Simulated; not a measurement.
## ZrCl₃: geometry relaxation

ZrCl₃, multiplicity 2, computed with B3LYP/def2-SVP, UKS, core potentials def2-SVP.

Figures and captions count atoms from 1; the log counts them from 0 in places.

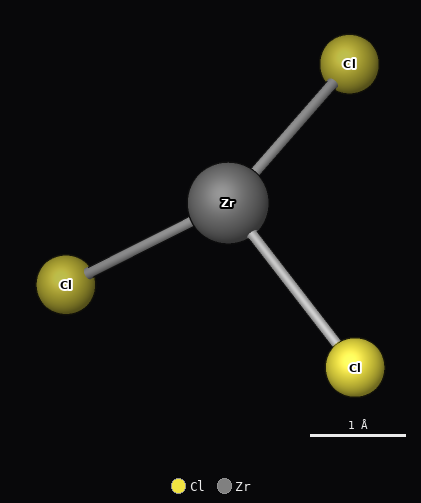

**Figure 1.** The structure as given in the input (ball-and-stick view, seen at a tilt). Sticks mark near contacts. Bond lengths as drawn: Cl–Zr 2.32 Å.

Input file:
```yaml
crystal:
  periodic: [false, false, false]
  atoms:
    - {symbol: Cl, position_ang: [-0.109970, -0.230800, 2.301810]}
    - {symbol: Zr, position_ang: [0.000020, 0.000000, -0.000020]}
    - {symbol: Cl, position_ang: [1.545400, -1.499220, -0.853260]}
    - {symbol: Cl, position_ang: [-2.081750, -0.430080, -0.919260]}
basis:
  gaussian:
    orbitals: def2-SVP
magnetization:
  spin_polarized: true
  initial_magnetization: 1
hamiltonian:
  xc: {name: B3LYP}
relax: {}
```

Machine: 1 thread of AMD EPYC (Zen 5), 32 GiB of memory available, shared host.

Launch command:
```bash
dft run job.yaml --threads 1 --pin off --max-ram 3480MiB --events-out events.jsonl --progress --plain --runs-dir runs
```

The program's output:
```
The last accepted step is kept in runs//last_step.txt (removed where the run ends without a failure and the disk answers)
Functional definition: B3LYP
  name "B3LYP"
  parameter a0 = 0.2
  parameter ax = 0.72
  parameter ac = 0.81
  exchange = (1 - a0 - ax)*slater_x + ax*b88_x + a0*exact_x
  correlation = (1 - ac)*vwn_rpa_c + ac*lyp_c
860 factors; integrals over basis functions are off by at most 1.6e-4 eV
mean field evaluation 1: about -38842.5720 eV, gradient 1.4e1 eV
mean field evaluation 2: about -38840.9288 eV, gradient 2.3e1 eV
mean field evaluation 4: about -38843.6200 eV, gradient 1.0e0 eV
mean field evaluation 8: about -38843.6259 eV, gradient 1.1e-2 eV
mean field evaluation 16: about -38843.6259 eV, gradient 2.4e-5 eV
mean field -38843.62593383 eV, -1427.4769239130 hartree, gradient 2.4e-5 eV, S^2 0.751531; 2 other end points of the search recorded, 0 dependent functions left out
the calculation of the forces begins
reference -38843.62621466 eV, -1427.4769342333 hartree; 32, 31 occupied and 53, 54 virtual orbitals, 860 factors
relax step   1: F+E_penalty+E_count = -38843.62593383 eV  Δ(F+E_penalty+E_count) = +0.000e0 eV  max|allowed force component| = 5.019e-1 eV/Å  Δτ_max = 0.0000 Å  (39 SCF iters, accepted)
these checks for a lower state are left out or cut short: starts, cluster_reference, orbital_swaps, neighbouring_geometries, increment
860 factors; integrals over basis functions are off by at most 1.3e-4 eV
mean field -38843.82449282 eV, -1427.4842208211 hartree, gradient 9.4e-6 eV, S^2 0.751768; 0 other end points of the search recorded, 0 dependent functions left out
the calculation of the forces begins
reference -38843.82478093 eV, -1427.4842314090 hartree; 32, 31 occupied and 53, 54 virtual orbitals, 860 factors
relax step   2: F+E_penalty+E_count = -38843.82449282 eV  Δ(F+E_penalty+E_count) = -1.986e-1 eV  max|allowed force component| = 6.940e-1 eV/Å  Δτ_max = 0.1840 Å  (34 SCF iters, accepted)
these checks for a lower state are left out or cut short: starts, cluster_reference, orbital_swaps, neighbouring_geometries, increment
860 factors; integrals over basis functions are off by at most 1.4e-4 eV
mean field evaluation 32: about -38843.9334 eV, gradient 1.4e-2 eV
mean field -38843.93219099 eV, -1427.4881786561 hartree, gradient 1.4e-5 eV, S^2 0.751829; 0 other end points of the search recorded, 0 dependent functions left out
the calculation of the forces begins
reference -38843.93248099 eV, -1427.4881893134 hartree; 32, 31 occupied and 53, 54 virtual orbitals, 860 factors
relax step   3: F+E_penalty+E_count = -38843.93219099 eV  Δ(F+E_penalty+E_count) = -1.077e-1 eV  max|allowed force component| = 2.161e-1 eV/Å  Δτ_max = 0.2000 Å  (32 SCF iters, accepted)
these checks for a lower state are left out or cut short: starts, cluster_reference, orbital_swaps, neighbouring_geometries, increment
860 factors; integrals over basis functions are off by at most 1.2e-4 eV
mean field -38843.96009040 eV, -1427.4892039405 hartree, gradient 2.6e-5 eV, S^2 0.751866; 0 other end points of the search recorded, 0 dependent functions left out
the calculation of the forces begins
reference -38843.96038034 eV, -1427.4892145954 hartree; 32, 31 occupied and 53, 54 virtual orbitals, 860 factors
relax step   4: F+E_penalty+E_count = -38843.96009040 eV  Δ(F+E_penalty+E_count) = -2.790e-2 eV  max|allowed force component| = 1.756e-2 eV/Å  Δτ_max = 0.1776 Å  (32 SCF iters, accepted)
these checks for a lower state are left out or cut short: starts, cluster_reference, orbital_swaps, neighbouring_geometries, increment
860 factors; integrals over basis functions are off by at most 1.2e-4 eV
mean field -38843.96030931 eV, -1427.4892119852 hartree, gradient 2.2e-5 eV, S^2 0.751865; 0 other end points of the search recorded, 0 dependent functions left out
the calculation of the forces begins
reference -38843.96059921 eV, -1427.4892226390 hartree; 32, 31 occupied and 53, 54 virtual orbitals, 860 factors
relax step   5: F+E_penalty+E_count = -38843.96030931 eV  Δ(F+E_penalty+E_count) = -2.189e-4 eV  max|allowed force component| = 2.826e-3 eV/Å  Δτ_max = 0.0160 Å  (29 SCF iters, accepted)
860 factors; integrals over basis functions are off by at most 1.2e-4 eV
mean field evaluation 64: about -38843.9603 eV, gradient 1.4e-3 eV
```

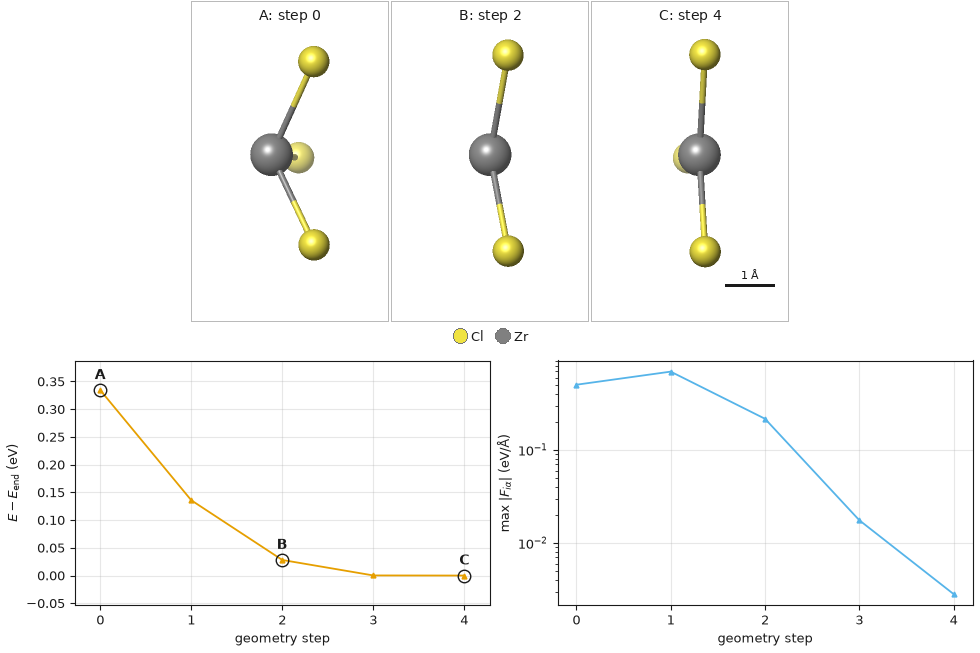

**Figure 2.** Frames of the relaxation (ball-and-stick view, seen at an oblique angle) above the curves, on which the letters mark them (the first geometry is step 0 here and step 1 in the log).

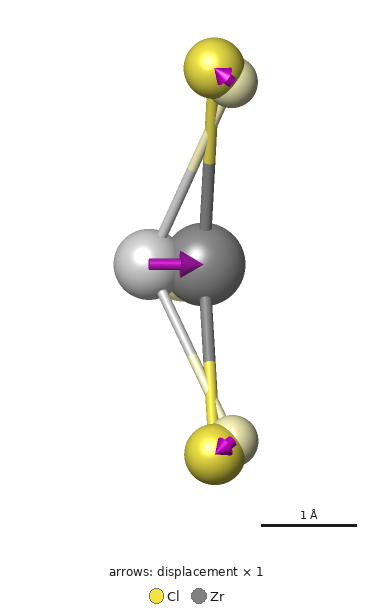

**Figure 3.** Start (faint) and end (solid) with the displacements as pink arrows, at true length (ball-and-stick view, seen at an oblique angle). The two geometries are laid on each other by the best rigid fit. The largest move after the best rigid fit is that of Zr2, 0.58 Å. Largest moves by element: Zr 0.58 Å, Cl 0.25 Å. Distances before and after: Cl1–Zr2 2.316 → 2.348 Å. Among the angles that change: Cl1–Zr2–Cl3 109.5° → 120.0°. The energy falls by 0.334 eV in 4 geometry steps. Largest force component: 0.5 eV/Å at the start, 0.0028 eV/Å at the end. (Atoms are counted from 1 in the order of the input.)

```
mean field -38843.96030931 eV, -1427.4892119852 hartree, gradient 2.2e-5 eV, S^2 0.751865; 3 other end points of the search recorded, 0 dependent functions left out
the calculation of the forces begins
reference -38843.96059921 eV, -1427.4892226390 hartree; 32, 31 occupied and 53, 54 virtual orbitals, 860 factors
Total energy: -38843.96059921 eV, -1427.4892226390 hartree
Atom 0 at    -0.048278    -0.014464     2.417638 Å, force     0.000286     0.001147     0.002826 eV/Å
Atom 1 at    -0.161177    -0.538692     0.132029 Å, force    -0.000422    -0.001421     0.000297 eV/Å
Atom 2 at     1.731437    -1.378206    -0.974691 Å, force     0.002571    -0.000601    -0.001516 eV/Å
Atom 3 at    -2.168281    -0.228737    -1.045706 Å, force    -0.002435     0.000875    -0.001607 eV/Å
Dipole moment:     0.000325     0.001088    -0.000221 e Å
```

Trajectory as extended XYZ (Å, eV, eV/Å), 5 frames, from step=1 to step=5:
```
4
Properties=species:S:1:pos:R:3:forces:R:3 step=1 energy=-38843.62593
Cl   -0.1100   -0.2308    2.3018    0.0654   0.2527   0.5019
Zr    0.0000    0.0000    0.0000   -0.1163  -0.3899   0.0953
Cl    1.5454   -1.4992   -0.8533    0.4810  -0.0656  -0.2902
Cl   -2.0817   -0.4301   -0.9193   -0.4301   0.2028  -0.3070
4
Properties=species:S:1:pos:R:3:forces:R:3 step=2 energy=-38843.82449
Cl   -0.0868   -0.1455    2.4102    0.0539   0.1600  -0.3666
Zr   -0.0513   -0.1716    0.0420   -0.2077  -0.6940   0.1703
Cl    1.6640   -1.4869   -0.9265   -0.1876   0.3450   0.0933
Cl   -2.1722   -0.3562   -0.9963    0.3414   0.1890   0.1030
4
Properties=species:S:1:pos:R:3:forces:R:3 step=3 energy=-38843.93219
Cl   -0.0669   -0.0775    2.4200    0.0202   0.0656  -0.0457
Zr   -0.1071   -0.3581    0.0877   -0.0647  -0.2161   0.0529
Cl    1.7033   -1.4339   -0.9539   -0.0018   0.0824  -0.0040
Cl   -2.1755   -0.2906   -1.0245    0.0463   0.0682  -0.0032
4
Properties=species:S:1:pos:R:3:forces:R:3 step=4 energy=-38843.96009
Cl   -0.0497   -0.0193    2.4193    0.0014   0.0043  -0.0082
Zr   -0.1567   -0.5238    0.1283   -0.0053  -0.0176   0.0045
Cl    1.7304   -1.3834   -0.9737   -0.0038   0.0083   0.0018
Cl   -2.1702   -0.2336   -1.0447    0.0076   0.0049   0.0020
4
Properties=species:S:1:pos:R:3:forces:R:3 step=5 energy=-38843.96031
Cl   -0.0483   -0.0145    2.4176    0.0003   0.0011   0.0028
Zr   -0.1612   -0.5387    0.1320   -0.0004  -0.0014   0.0003
Cl    1.7314   -1.3782   -0.9747    0.0026  -0.0006  -0.0015
Cl   -2.1683   -0.2287   -1.0457   -0.0024   0.0009  -0.0016
```

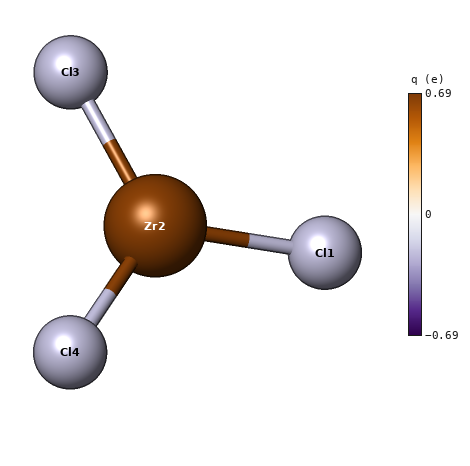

**Figure 4.** Mulliken charges, as the colour of each atom (ball-and-stick view, seen at a tilt; atoms are numbered from 1 in the order of the input). By element: Cl −0.22 and Zr +0.66 e.

Results in brief:

- outcome: converged
- total energy: −1427.489223 hartree
- basis functions: 85
- largest force: 0.003 eV/Å
- ⟨S²⟩: 0.752
- SCF solution under orbital rotations: stable
- dipole moment: 0.01 D
- wall time: 17 s
- peak memory: 0.29 GiB
